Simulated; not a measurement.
# Single-point calculation, with input and output: Ge

- system: Ge (I4₁/amd, 2 atoms in the cell)
- method: DFT, PBE, paw_fr, spin-orbit coupling

The structure was made by a generator, so it may or may not be a known phase. The run did not end well. Figures and captions count atoms from 1; the log counts them from 0 in places.

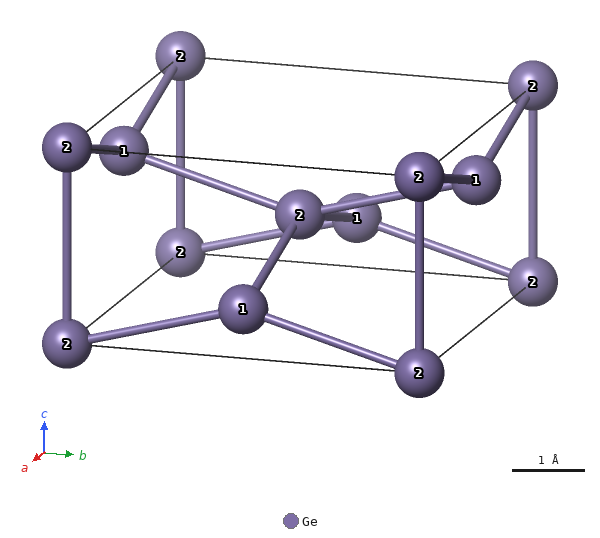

Fig. 1: The structure (ball-and-stick view of the cell 2 times as large as that of the calculation, set on its symmetry axes, seen slightly off an axis; atoms are numbered from 1 in the order of the input).

Outcome:

```json
{"quantity": "outcome", "value": "stopped at the time limit"}
{"quantity": "space group (tolerance 0.01 Å)", "value": "I4₁/amd (141)"}
{"quantity": "hardware", "value": "1 thread of Intel Xeon @ 2.50GHz (Skylake/Cascade Lake), 189 GiB of memory available, shared host"}
{"quantity": "wall time", "value": "6.8 min"}
{"quantity": "peak memory", "value": "1.7 GiB"}
```

Diagnosis:

Settings chosen away from the usual ones: accuracy set to high; hamiltonian.pseudopotentials set to {"kind": "paw_fr"}; magnetization set to {"noncollinear": true, "spin_orbit": true}; basis.ecutwfc removed. The run was cut off by its time limit, so the output is incomplete.

Input file:
```yaml
crystal:
  lattice:
    - [-2.6008316847, 2.6008316847, 1.426621717]
    - [2.6008316847, -2.6008316847, 1.426621717]
    - [2.6008316847, 2.6008316847, -1.426621717]
  atoms:
    - { symbol: Ge, position: [0.75, 0.25, 0.5] }
    - { symbol: Ge, position: [0.0, 0.0, 0.0] }
kpoints:
  mp_grid: { grid: [22, 22, 22] }
hamiltonian:
  xc: pbe
  pseudopotentials: { kind: paw_fr }
scf:
  occupations: { method: gaussian, width: 0.1 }
output:
  forces: true
  eigenvalues: true
  stress: true
accuracy: high
magnetization:
  noncollinear: true
  spin_orbit: true
```

Launched with:
```bash
dft run input.yaml --threads 1 --pin off --max-ram 2560MiB --backend cpu --events-out ev --progress --plain --runs-dir out
```

The program's output:
```
Engine: dft, x86_64-unknown-linux-gnu
Pseudopotentials: kind: paw_fr
Pseudopotential: Ge, paw_fr, valence charge 14, recommended cutoff 420 eV (normal), Ge.paw#standard-fr
Functional definition: PBE
  parameter kappa = 0.804
  parameter beta = 0.06672455060314922
  exchange = pbe_x(kappa = kappa, mu = beta*pi^2/3)
  correlation = pbe_c(beta = beta)
non-collinear run that drives no moment, with spin-orbit: no starting moment large enough to seed its density (crystal.atoms[].spin), no starting occupations that ask for one, no magnetisation constraint and no magnetic field, so the semilocal B_xc is pinned to zero
Crystal: 2 atoms, lattice volume = 38.601 Å³
Basis set: ecut = 420 eV, 765 PW (Γ), exchange–correlation on 64×64×64 points (8 copies of the dense FFT grid, shifted against one another)
Bands: 36, of which v1, the nominal top of the filled ones, is band 28 counted from 1 (27 counted from 0)
Symmetry: 16 space group operations + 16 with time reversal
Magnetic group: BNS 141.552 (UNI 1212), of the structure as read, at distance tolerance 3.4e-5 Å
k-points: 834 of 10648
Projection manifold: j_resolved (fully-relativistic pseudo-atomic orbitals)
Non-local potential: Ge, projectors of the file, l = 0: 2, l = 1: 4, l = 2: 6, l = 3: 2
PAW form: soft (Blöchl's): semilocal exchange-correlation on the pseudo side does not see the compensation charge
PAW one-centre angular grid: Ge, 590 points (default); XC on 64 Gauss nodes
Initial density: superposition of atomic densities (chi_scale 0.1, normalization cell)
Initial wavefunctions: pseudopotential atomic-orbital guess
Functional: x = pbe(κ = 0.804, μ = 0.2195149727645171), c = pbe(β = 0.06672455060314922)
SCF iter   1: F=—  HF=-8589.706585 eV  |F-HF|=—  |Δ(HF+E_count)|=         —  Δρ=1.93e-2  dr2=8.86e-2  dr2_m=0.00e0 (ungated)  ethr=3.10e-3  |M|=0.00e0 ∫|m|=0.00e0 μB  |m|>n=0.0e0 m-floor=0.0e0 τ_xc=0.0e0  β_m=0.30  ⟨swp⟩=6.9  Hψ=69204  notcnv=0  defer=76
preconditioner: auto → Kerker (q_TF=auto, 2.586 Å⁻¹)  [metal: Δε(μ)=0.002 eV  Ē_g=23.023 eV  σ=0.100 eV  W_gap=0.01  n_scr=16 (ndim 8)  ℏωp=31.6 eV  f_vac=0.000  D(μ)=0.82/eV (n_scr^D=4)]
spin=Noncollinear: Kerker preconditioning applied to the charge; magnetization (m_x, m_y, m_z) channels mix plain (no charge-response kernel on spin).
SCF iter   2: F=—  HF=-8589.705754 eV  |F-HF|=—  |Δ(HF+E_count)|=   8.31e-4  Δρ=1.52e-2  dr2=5.42e-2  dr2_m=0.00e0 (ungated)  ethr=3.16e-4  |M|=0.00e0 ∫|m|=0.00e0 μB  |m|>n=0.0e0 m-floor=0.0e0 τ_xc=0.0e0  β_m=0.65  ⟨swp⟩=1.0  Hψ=18353  notcnv=0  defer=266
SCF iter   3: F=—  HF=-8589.709267 eV  |F-HF|=—  |Δ(HF+E_count)|=   3.51e-3  Δρ=2.30e-3  dr2=1.37e-3  dr2_m=0.00e0 (ungated)  ethr=1.94e-4  |M|=0.00e0 ∫|m|=0.00e0 μB  |m|>n=0.0e0 m-floor=0.0e0 τ_xc=0.0e0  β_m=0.67  ⟨swp⟩=2.9  Hψ=26518  notcnv=0  defer=266
SCF iter   4: F=—  HF=-8589.709644 eV  |F-HF|=—  |Δ(HF+E_count)|=   3.76e-4  Δρ=4.85e-4  dr2=8.44e-5  dr2_m=0.00e0 (ungated)  ethr=4.88e-6  |M|=0.00e0 ∫|m|=0.00e0 μB  |m|>n=0.0e0 m-floor=0.0e0 τ_xc=0.0e0  β_m=0.83  ⟨swp⟩=2.2  Hψ=25466  notcnv=0  defer=266
SCF iter   5: F=—  HF=-8589.709662 eV  |F-HF|=—  |Δ(HF+E_count)|=   1.83e-5  Δρ=8.70e-5  dr2=3.87e-6  dr2_m=0.00e0 (ungated)  ethr=3.01e-7  |M|=0.00e0 ∫|m|=0.00e0 μB  |m|>n=0.0e0 m-floor=0.0e0 τ_xc=0.0e0  β_m=0.92  ⟨swp⟩=2.0  Hψ=17116  notcnv=0  defer=284
SCF iter   6: F=—  HF=-8589.709662 eV  |F-HF|=—  |Δ(HF+E_count)|=   6.90e-8  Δρ=2.96e-5  dr2=3.65e-7  dr2_m=0.00e0 (ungated)  ethr=1.38e-8  |M|=0.00e0 ∫|m|=0.00e0 μB  |m|>n=0.0e0 m-floor=0.0e0 τ_xc=0.0e0  β_m=0.93  ⟨swp⟩=2.0  Hψ=22267  notcnv=0  defer=286
iter 7 met the thresholds in force, and the SCF goes on for the forces or the stress (scf.convergence.dr2_threshold)
SCF iter   7: F=-8589.709662 eV  HF=-8589.709662 eV  |F-HF|=2.62e-8  |Δ(HF+E_count)|=   2.35e-7  Δρ=1.20e-5  dr2=2.73e-8  dr2_m=0.00e0 (ungated)  ethr=3.57e-10  |M|=0.00e0 ∫|m|=0.00e0 μB  |m|>n=0.0e0 m-floor=0.0e0 τ_xc=0.0e0  β_m=0.96  ⟨swp⟩=8.0  Hψ=67248  notcnv=0
SCF iter   8: F=—  HF=-8589.709662 eV  |F-HF|=—  |Δ(HF+E_count)|=   5.74e-9  Δρ=2.35e-6  dr2=1.46e-9  dr2_m=0.00e0 (ungated)  ethr=9.74e-11  |M|=0.00e0 ∫|m|=0.00e0 μB  |m|>n=0.0e0 m-floor=0.0e0 τ_xc=0.0e0  β_m=0.98  ⟨swp⟩=2.0  Hψ=25433  notcnv=0
SCF iter   9: F=—  HF=-8589.709662 eV  |F-HF|=—  |Δ(HF+E_count)|=  3.51e-10  Δρ=3.28e-7  dr2=3.87e-11  dr2_m=0.00e0 (ungated)  ethr=5.20e-12  |M|=0.00e0 ∫|m|=0.00e0 μB  |m|>n=0.0e0 m-floor=0.0e0 τ_xc=0.0e0  β_m=0.99  ⟨swp⟩=2.0  Hψ=25441  notcnv=0
```

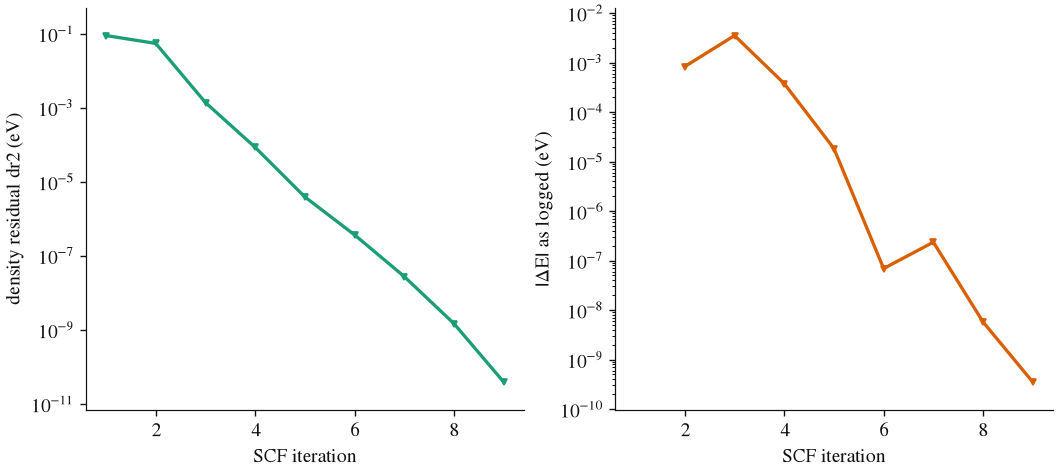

Fig. 2: Convergence of the self-consistent field: density residual dr2 and size of the energy change against the SCF iteration. The run ended after 9 iterations.
